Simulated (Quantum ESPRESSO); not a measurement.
# Al K-edge XANES of ScAl (Pm-3m), part 2 of 3

Aim: the near-edge shape at the Al K edge of ScAl (Pm-3m), and what the core hole does to it.

Quantum ESPRESSO 7.5; X-ray absorption near-edge structure, plane-wave PAW LDA, one-electron final states by a Lanczos continued fraction.

So far. Step 2 (Ground state of the crystal): The mesh shows no gap, so the system is treated as a metal and the core electron is put at the Fermi level (neutral cell). Step 3 (Spectrum without a core hole, Al atom 2): Main maxima below 24 eV (height): 1.1 eV (0.93), 6.7 eV (2.06), 10.3 eV (1.47), 12.2 eV (1.51), 15.0 eV (1.21), 21.2 eV (1.54) and 23.2 eV (1.54). A K edge sees empty p states on the absorber.

## Step 6: The atom with a core hole

Level of this step: all-electron atom with a core hole and its PAW potential, LDA, scalar-relativistic (Quantum ESPRESSO).

The frozen core must hold the hole, so the absorber gets a data set of its own.

Al.lda-nl-kjpaw-1sch.ld1.in

```
&input
   title='Al', zed=13., rel=1, iswitch=3, dft='PZ',
   config='1s1 2s2 2p6 3s2 3p2 3d-1'
/
&inputp
   file_pseudopw='Al.lda-nl-kjpaw-1sch.UPF', author='',
   lpaw=.true.,
   pseudotype=3,
   lloc=2,
   which_augfun='PSQ',
   rmatch_augfun_nc=.true.,
   nlcc=.true.,
   new_core_ps=.true.,
   rcore=1.8,
   tm=.true.,
   zval=4,
   lgipaw_reconstruction=.true., use_paw_as_gipaw=.true.
/
5
3S  1  0  2.00  0.00  1.50  1.90  0.0
3S  1  0  0.00  6.00  1.50  1.90  0.0
3P  2  1  2.00  0.00  1.50  1.90  0.0
3P  2  1  0.00  3.50  1.50  1.90  0.0
3D  3  2  0.00  1.00  1.90  1.90  0.0
```

Launch:

```console
> ld1.x < Al.lda-nl-kjpaw-1sch.ld1.in > Al.lda-nl-kjpaw-1sch.ld1.out
```

What it wrote:

```text
     [... banner and references ...]
PAW data will be used for GIPAW calculation
     --------------------------- All-electron run ----------------------------

     Al
     scalar relativistic calculation

     atomic number is 13.00
     dft =PZ   lsd =0 sic =0 latt =0  beta=0.20 tr2=1.0E-14
     Exchange-correlation= PZ
                           (   1   1   0   0   0   0   0)
     mesh =1135 r(mesh) = 100.48924 a.u. xmin = -7.00 dx = 0.01250
     1 Ry =  13.60569312 eV, c = 137.03599908

     n l     nl                  e(Ry)          e(Ha)          e(eV)
     1 0     1S 1( 1.00)      -120.0221       -60.0110     -1632.9833
     2 0     2S 1( 2.00)        -9.6753        -4.8377      -131.6398
     2 1     2P 1( 6.00)        -7.0820        -3.5410       -96.3550
[...]
final scf error:  7.7E-15 reached in  27 iterations

     Etot =    -368.483799 Ry,    -184.241899 Ha,   -5013.477488 eV

     Ekin =     368.369951 Ry,     184.184976 Ha,    5011.928511 eV
     Encl =    -901.648541 Ry,    -450.824271 Ha,  -12267.553359 eV
     Eh   =     193.683317 Ry,      96.841659 Ha,    2635.195779 eV
     Exc  =     -28.888526 Ry,     -14.444263 Ha,    -393.048418 eV

     normalization and overlap integrals

     s(1S/1S) =  1.000000  <r> =   0.1179  <r2> =    0.0187  r(max) =   0.0779
     s(1S/2S) = -0.000713
     s(1S/3S) = -0.000202
     s(2S/2S) =  1.000000  <r> =   0.5898  <r2> =    0.4157  r(max) =   0.4712
     s(2S/3S) = -0.000104
     s(2P/2P) =  1.000000  <r> =   0.5405  <r2> =    0.3685  r(max) =   0.3906
     s(2P/3P) = -0.000071
     s(3S/3S) =  1.000000  <r> =   2.2119  <r2> =    5.7116  r(max) =   1.8177
     s(3P/3P) =  1.000000  <r> =   2.7694  <r2> =    9.2335  r(max) =   2.1384

[...]
final scf error:  7.7E-15 reached in  27 iterations

     Etot =    -368.483799 Ry,    -184.241899 Ha,   -5013.477488 eV

     Ekin =     368.369951 Ry,     184.184976 Ha,    5011.928511 eV
     Encl =    -901.648541 Ry,    -450.824271 Ha,  -12267.553359 eV
     Eh   =     193.683317 Ry,      96.841659 Ha,    2635.195779 eV
     Exc  =     -28.888526 Ry,     -14.444263 Ha,    -393.048418 eV

     normalization and overlap integrals

     s(1S/1S) =  1.000000  <r> =   0.1179  <r2> =    0.0187  r(max) =   0.0779
     s(1S/2S) = -0.000713
     s(1S/3S) = -0.000202
     s(2S/2S) =  1.000000  <r> =   0.5898  <r2> =    0.4157  r(max) =   0.4712
     s(2S/3S) = -0.000104
     s(2P/2P) =  1.000000  <r> =   0.5405  <r2> =    0.3685  r(max) =   0.3906
     s(2P/3P) = -0.000071
     s(3S/3S) =  1.000000  <r> =   2.2119  <r2> =    5.7116  r(max) =   1.8177
     s(3P/3P) =  1.000000  <r> =   2.7694  <r2> =    9.2335  r(max) =   2.1384

     ------------------------ End of All-electron run ------------------------

     ---------------------- Testing the pseudopotential ----------------------

     Al
     scalar relativistic calculation

     atomic number is 13.00   valence charge is  4.00
     dft = SLA  PZ   NOGX NOGC   lsd =0 sic =0 latt =0  beta=0.20 tr2=1.0E-14
     mesh =1135 r(mesh) = 100.48924 xmin = -7.00 dx = 0.01250

     n l     nl             e AE (Ry)        e PS (Ry)    De AE-PS (Ry)
     1 0     3S   1( 2.00)       -0.76511       -0.76512        0.00000
     2 1     3P   1( 2.00)       -0.31467       -0.31467        0.00000

     eps = 9.0E-16  iter =  3

     Etot =    -368.483799 Ry,    -184.241899 Ha,   -5013.477488 eV
     Etotps =   -33.854001 Ry,     -16.927001 Ha,    -460.607151 eV

     Ekin =      10.385274 Ry,       5.192637 Ha,     141.298852 eV
     Encl =     -21.201173 Ry,     -10.600586 Ha,    -288.456650 eV
     Ehrt =       5.850422 Ry,       2.925211 Ha,      79.599050 eV
     Ecxc =     -28.888525 Ry,     -14.444262 Ha,    -393.048403 eV
     (Ecc =      -0.391653 Ry,      -0.195827 Ha,      -5.328711 eV)

     ---------------------- End of pseudopotential test ----------------------
```

Wall time 0.81 s (1 MPI rank of Intel Xeon 6975P-C (Granite Rapids), shared host); peak memory 0.12 GiB.

Removing the core electron and adding it to the valence shell costs the free atom 1565.2 eV.

## Step 7: Supercell with XCH, Al atom 2

The holes are 5.8 Å apart. The excited electron is kept in the cell, where it fills the lowest empty states and screens the hole.

scf.in

```
&control
   calculation='scf', prefix='x', pseudo_dir='../pp', outdir='tmp', tprnfor=.true.
/
&system
   ibrav=0, nat=8, ntyp=3, nbnd=35
   ecutwfc=50, ecutrho=450
   occupations='smearing', smearing='mv', degauss=0.015
/
&electrons
   conv_thr=8.0e-08, electron_maxstep=120
   mixing_beta=0.5
/
ATOMIC_SPECIES
Sc 1.0 Sc.lda-spn-kjpaw.UPF
Al0 1.0 Al.lda-nl-kjpaw-1sch.UPF
Al 1.0 Al.lda-nl-kjpaw.UPF
CELL_PARAMETERS angstrom
  3.37034897 3.37034897 3.37034897
  -3.37034897 3.37034897 -3.37034897
  -3.37034897 -3.37034897 3.37034897
ATOMIC_POSITIONS crystal
Sc   0.50000000 0.00000000 0.00000000
Sc   0.50000000 0.50000000 0.50000000
Sc   0.00000000 0.00000000 0.50000000
Sc   0.00000000 0.50000000 0.00000000
Al0  0.00000000 0.00000000 0.00000000
Al   0.00000000 0.50000000 0.50000000
Al   0.50000000 0.00000000 0.50000000
Al   0.50000000 0.50000000 0.00000000
K_POINTS automatic
5 5 5 0 0 0
```

Launch:

```console
> OMP_NUM_THREADS=1 mpirun --oversubscribe --bind-to none -np 4 pw.x -nk 4 -in scf.in > scf.out
```

What it wrote:

```text
     [... banner and references ...]
[banner, memory and clock lines left out]
using ibrav=0 with symmetry is DISCOURAGED, use correct ibrav instead

     G-vector sticks info

     bravais-lattice index     =            0
     lattice parameter (alat)  =      11.0315  a.u.
     unit-cell volume          =    1033.4303 (a.u.)^3
     number of atoms/cell      =            8
     number of atomic types    =            3
     number of electrons       =        57.00
     number of Kohn-Sham states=           35
     kinetic-energy cutoff     =      50.0000  Ry
     charge density cutoff     =     450.0000  Ry
     scf convergence threshold =      8.0E-08
     mixing beta               =       0.5000
     number of iterations used =            8  plain     mixing
     Exchange-correlation= SLA  PZ   NOGX NOGC
                           (   1   1   0   0   0   0   0)

     celldm(1)=  11.031495  celldm(2)=   0.000000  celldm(3)=   0.000000
     celldm(4)=   0.000000  celldm(5)=   0.000000  celldm(6)=   0.000000

     crystal axes: (cart. coord. in units of alat)
               a(1) = (   0.577350   0.577350   0.577350 )
               a(2) = (  -0.577350   0.577350  -0.577350 )
               a(3) = (  -0.577350  -0.577350   0.577350 )

     reciprocal axes: (cart. coord. in units 2 pi/alat)
               b(1) = ( -0.000000  0.866025  0.866025 )
               b(2) = ( -0.866025  0.866025  0.000000 )
               b(3) = ( -0.866025 -0.000000  0.866025 )

     PseudoPot. #1 for Sc:     Pseudo is Projector augmented-wave + core cor, Zval = 11.0

     PseudoPot. #2 for Al:     Pseudo is Projector augmented-wave + core cor, Zval =  4.0

[...]
total energy              =    -761.15095574 Ry
     estimated scf accuracy    <       0.00000095 Ry

     iteration # 18     ecut=    50.00 Ry     beta= 0.50
     Davidson diagonalization with overlap
     ethr =  1.34E-09,  avg # of iterations =  5.8

     End of self-consistent calculation

          k =-0.0000 0.0000 0.0000 (  6099 PWs)   bands (ev):

   -39.4843 -39.4539 -39.4539 -39.4539 -18.4946 -18.4946 -18.4946 -18.4919
   -18.4919 -18.4919 -18.3365 -18.3365 -18.3365 -18.3055 -18.3022 -18.3022
     0.5259   3.4774   4.7425   4.7425   6.9552   6.9552   6.9552   7.6701
     7.6701   7.6701   8.6378   8.6378   8.6378   8.8058   8.8058  10.9425
    10.9556  10.9646  10.9699

     [... bands of 9 further k-points ...]

     the Fermi energy is     9.6203 ev

!    total energy              =    -761.15095607 Ry
     total all-electron energy =     -7920.743021 Ry
     estimated scf accuracy    <       0.00000007 Ry
     smearing contrib. (-TS)   =      -0.00018144 Ry
     internal energy E=F+TS    =    -761.15077463 Ry

     The total energy is F=E-TS. E is the sum of the following terms:
     one-electron contribution =    -154.19954054 Ry
     hartree contribution      =      96.10386674 Ry
     xc contribution           =     -80.20111638 Ry
     ewald contribution        =    -270.62049008 Ry
     one-center paw contrib.   =    -352.23349437 Ry

     convergence has been achieved in  18 iterations

     Forces acting on atoms (cartesian axes, Ry/au):

     atom    1 type  1   force =    -0.00000000    0.00000000    0.00000000
     atom    2 type  1   force =    -0.00000000   -0.00000000    0.00000000
     atom    3 type  1   force =    -0.00000000    0.00000000    0.00000000
[...]
atom    7 type  3   force =     0.00000000    0.00000000   -0.00000000
     atom    8 type  3   force =     0.00000000   -0.00000000   -0.00000000

     Total force =     0.000000     Total SCF correction =     0.000000

     XML data file, charge density, pseudopotentials, collected wavefunctions
```

Run time: 27 s. Hardware: 4 MPI ranks; peak memory 0.29 GiB.

Energy with the hole: -107767.199 eV, cores included.

## Step 8: Spectrum with XCH, Al atom 2

The Lanczos recursion gives the spectrum without computing empty bands; each polarisation needs a run of its own on the full k mesh. xe0 is set between filled and empty states, and states below it are cut, here at the Fermi level, which holds the excited electron. The file of filecore holds the core orbital, taken from the hole-free data set.

xspectra.in

```
&input_xspectra
   calculation='xanes_dipole', edge='K'
   prefix='x', outdir='tmp', xiabs=2, xe0=9.6203
   xonly_plot=.false., x_save_file='xanes.sav'
   xniter=3000, xcheck_conv=20, xerror=0.005
   xcoordcrys=.false., xepsilon(1)=1, xepsilon(2)=0, xepsilon(3)=0
/
&plot
   xnepoint=413, xemin=-10, xemax=45, terminator=.true., cut_occ_states=.true.
   xgamma=0.4
/
&pseudos
   filecore='../Al.wfc'
/
&cut_occ
   cut_desmooth=0.1, cut_stepl=0.05, cut_stepu=0.05, cut_ierror=1e-5
/
6 6 6 0 0 0
```

Launch:

```console
> OMP_NUM_THREADS=1 mpirun --oversubscribe --bind-to none -np 4 xspectra.x -nk 4 -in xspectra.in > xspectra.out
```

What it wrote:

```text
     [... banner and references ...]
Reading input_file

     calculation: xanes_dipole

     xepsilon  [cartesian coordinates]:   1.000000   0.000000   0.000000

     xonly_plot: FALSE
        => complete calculation: Lanczos + spectrum plot

     filecore (core-wavefunction file): ../Al.wfc

     main plot parameters:
        cut_occ_states: TRUE
        gamma_mode:  constant
        -> using xgamma [eV]:  0.40
        xemin [eV]: -10.00
        xemax [eV]:  45.00
        xnepoint:  413
        xe0 [eV]:   9.620300 (energy zero read in input file)

     WARNING: variable ef_r is obsolete

                      Reading SCF save directory: x.save

     tmp/x.save/

     Exchange-correlation= PZ
                           (   1   1   0   0   0   0   0)

     G-vector sticks info

                           Getting the Fermi energy

     From SCF save directory:
        ehomo [eV]:    9.9772 (highest occupied level)
        elumo [eV]:    9.9867 (lowest occupied level)
        ef    [eV]:    9.9772

     -> ef (in eV) will be written in x_save_file

                           Energy zero of the spectrum

     -> ef will NOT be used as energy zero of the spectrum
       (because xe0 read in input file)

     G-vector sticks info

     bravais-lattice index     =            0
     lattice parameter (alat)  =      11.0315  a.u.
     unit-cell volume          =    1033.4303 (a.u.)^3
     number of atoms/cell      =            8
     number of atomic types    =            3
     number of electrons       =        57.00
     number of Kohn-Sham states=           35
     kinetic-energy cutoff     =      50.0000  Ry
     charge density cutoff     =     450.0000  Ry
     Exchange-correlation= PZ
                           (   1   1   0   0   0   0   0)

     celldm(1)=  11.031495  celldm(2)=   0.000000  celldm(3)=   0.000000
     celldm(4)=   0.000000  celldm(5)=   0.000000  celldm(6)=   0.000000

     crystal axes: (cart. coord. in units of alat)
               a(1) = (   0.577350   0.577350   0.577350 )
               a(2) = (  -0.577350   0.577350  -0.577350 )
               a(3) = (  -0.577350  -0.577350   0.577350 )

     reciprocal axes: (cart. coord. in units 2 pi/alat)
               b(1) = ( -0.000000  0.866025  0.866025 )
               b(2) = ( -0.866025  0.866025  0.000000 )
               b(3) = ( -0.866025 -0.000000  0.866025 )

     PseudoPot. #1 for Sc:     Pseudo is Projector augmented-wave + core cor, Zval = 11.0

     PseudoPot. #2 for Al:     Pseudo is Projector augmented-wave + core cor, Zval =  4.0

     PseudoPot. #3 for Al:     Pseudo is Projector augmented-wave + core cor, Zval =  3.0

     atomic species   valence    mass     pseudopotential
     Sc               11.00     1.00000     Sc( 1.00)
     Al0               4.00     1.00000     Al( 1.00)
     Al                3.00     1.00000     Al( 1.00)

     48 Sym. Ops., with inversion, found

   Cartesian axes

     site n.     atom                  positions (alat units)
         1        Sc     tau(   1) = (   0.2886751   0.2886751   0.2886751  )
         2        Sc     tau(   2) = (  -0.2886751   0.2886751   0.2886751  )
         3        Sc     tau(   3) = (  -0.2886751  -0.2886751   0.2886751  )
         4        Sc     tau(   4) = (  -0.2886751   0.2886751  -0.2886751  )
         5        Al0    tau(   5) = (   0.0000000   0.0000000   0.0000000  )
         6        Al     tau(   6) = (  -0.5773503   0.0000000   0.0000000  )
         7        Al     tau(   7) = (   0.0000000   0.0000000   0.5773503  )
         8        Al     tau(   8) = (   0.0000000   0.5773503   0.0000000  )

     number of k points=   216  Marzari-Vanderbilt smearing, width (Ry)=  0.0150

     Number of k-points >= 100: set verbosity='high' to print them.

     Dense  grid:   166279 G-vectors     FFT dimensions: (  75,  75,  75)

     Smooth grid:    49517 G-vectors     FFT dimensions: (  50,  50,  50)

     The potential is recalculated from file :
     tmp/x.save/charge-density

     Starting wfcs are   56 atomic wfcs
     Checking if some PAW data can be deallocated...

               Reading core wavefunction file for the absorbing atom

     ../Al.wfc successfully read

                              Attributing the PAW radii
                     for the absorbing atom [units: Bohr radius]

        PAW proj 1: r_paw(l= 0)= 2.85  (1.5*r_cut)
        PAW proj 2: r_paw(l= 0)= 2.85  (1.5*r_cut)
        PAW proj 3: r_paw(l= 1)= 2.85  (1.5*r_cut)
        PAW proj 4: r_paw(l= 1)= 2.85  (1.5*r_cut)

        NB: The calculation will not necessary use all these r_paw values.
            - For a edge in the electric-dipole approximation,
              only the r_paw(l=1) values are used.
            - For a K edge in the electric-quadrupole approximation,
              only the r_paw(l=2) values are used.

            - For a L2 or L3 edge in the electric-quadrupole approximation,

              all projectors (s, p and d) are used.

                          Starting XANES calculation
                     in the electric dipole approximation

     Method of calculation based on the Lanczos recursion algorithm
        - STEP 1: Construction of a kpoint-dependent Lanczos basis,
          in which the Hamiltonian is tridiagonal (each 'iter'
          corresponds to the calculation of one more Lanczos vector)
        - STEP 2: Calculation of the cross-section as a continued fraction
          averaged over the k-points.

     ... Begin STEP 1 ...

        Radial transition matrix element(s) used in the calculation of the
        initial vector of the Lanczos basis (|tilde{phi}_abs> normalized)
        | For PAW proj. (l=1) #1: radial matrix element =   0.026636768
        | For PAW proj. (l=1) #2: radial matrix element =   0.041269511

NB: the    54 k-point are not all listed below because npool=  4
        |-------------------------------------------------------------
        ! k-point #     1:  (-0.0000,  0.0000,  0.0000),  0.0093,   1
        |-------------------------------------------------------------
 okvan= T
        |   Norm of the initial Lanczos vector: 0.27072752E-01
        |   Estimated error at iter     20:   1.00688286
        |   Estimated error at iter     40:   0.77458631
        |   Estimated error at iter     60:   0.53137956
        |   Estimated error at iter     80:   0.33742828
        !   => CONVERGED at iter    100 with error=  0.00145051
        |-------------------------------------------------------------
        ! k-point #     2:  (-0.1443, -0.0000,  0.1443),  0.0093,   1
        |-------------------------------------------------------------
 okvan= T
        |   Norm of the initial Lanczos vector: 0.27073704E-01
        |   Estimated error at iter     20:   1.00699161
[...]
!   => CONVERGED at iter    500 with error=  0.00290334
        |-------------------------------------------------------------
     [... 51 further k-points ...]
        ! k-point #    54:  (-1.0104,  0.4330,  0.8660),  0.0093,   1
        |-------------------------------------------------------------
 okvan= T
        |   Norm of the initial Lanczos vector: 0.27073454E-01
[...]
|   Estimated error at iter    380:   0.01990359
        |   Estimated error at iter    400:   0.00697255
        |   Estimated error at iter    420:   0.00985020
        !   => CONVERGED at iter    440 with error=  0.00456949

     Results of STEP 1 successfully written in x_save_file
     x_save_file name:
     ->  xanes.sav
     x_save_file version:  2

     ... End STEP 1 ...

     ... Begin STEP 2 ...

     The spectrum is calculated using the following parameters:
        xe0 [eV]:    9.6203
        the occupied states are elimintate from the spectrum
        xemin [eV]: -10.00
        xemax [eV]:  45.00
        xnepoint:  413
        constant broadening parameter [eV]:    0.400
        Core level energy [eV]:  -1559.
         (from electron binding energy of neutral atoms in X-ray data booklet)

     Cross-section successfully written in xanes.dat

     ... End STEP 2 ...

                                END JOB XSpectra
```

Elapsed: 82 s, on 4 MPI ranks; peak memory 0.23 GiB; 5.4 min of CPU time.

The Al K spectrum, Al atom 2, excited-electron core hole (neutral cell) (energy from the energy zero of the input (xe0, at the border of filled and empty states); intensity scaled to a mean of 1 over the first 20 eV; the points at xe0, where the cut of filled states can leave a spike, are interpolated):

```csv
E (eV),intensity
-2.0,0.07
-0.5,0.23
1.0,0.96
2.5,0.62
4.0,1.34
5.5,2.01
7.0,1.02
8.5,0.89
10.0,1.21
11.5,1.05
13.0,0.83
14.5,0.79
16.0,0.52
17.5,0.70
19.0,0.98
20.5,1.52
22.0,1.00
23.5,1.13
25.0,1.08
26.5,1.12
28.0,1.05
29.5,0.90
31.0,0.78
```

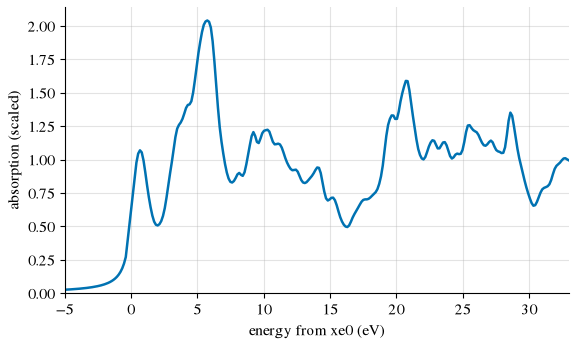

The Al K edge, Al atom 2, excited-electron core hole (neutral cell): main maxima at 5.8, 10.3 and 20.7 eV.

Main maxima below 24 eV (height): 0.7 eV (1.07), 5.8 eV (2.04), 9.2 eV (1.21), 10.3 eV (1.22), 20.7 eV (1.59), 22.7 eV (1.14) and 23.6 eV (1.13). 

The total-energy difference is 1563.32 eV. One term is added: -13.88 eV, since the hole is spin-paired here and a spin-polarised one costs that much less in the free atom (computed apart). The photon energy is then 1549.44 eV. The tabulated edge of the element is 1559 eV. The functional leaves an error in such absolute values: in the free atom LDA prices this hole 7.2 eV below PBE (computed apart), and PBE is itself good to a few eV.

[end of part 2 of 3]

[Banner, clock and machine lines of the logs are left out without a mark of their own.]

[Logs are printed without paths, hosts, clocks, repeated set-up lines and the standing remarks that a program may print on its own settings, such as how far it seeks lower states.]

[Hosts, paths, dates, database ids (printed as entryN), source tags and the programs' standing remarks are cut or masked in the printed files.]

[Lists of maxima count a maximum above −3 eV only where it reaches 4 % of the highest in the window and stands out from its surroundings by 2 % of it (1.5 % where it reaches 55 %); shoulders and weaker maxima are passed over, and of the rest the first, up to two pre-edge ones and the few strongest are named.]
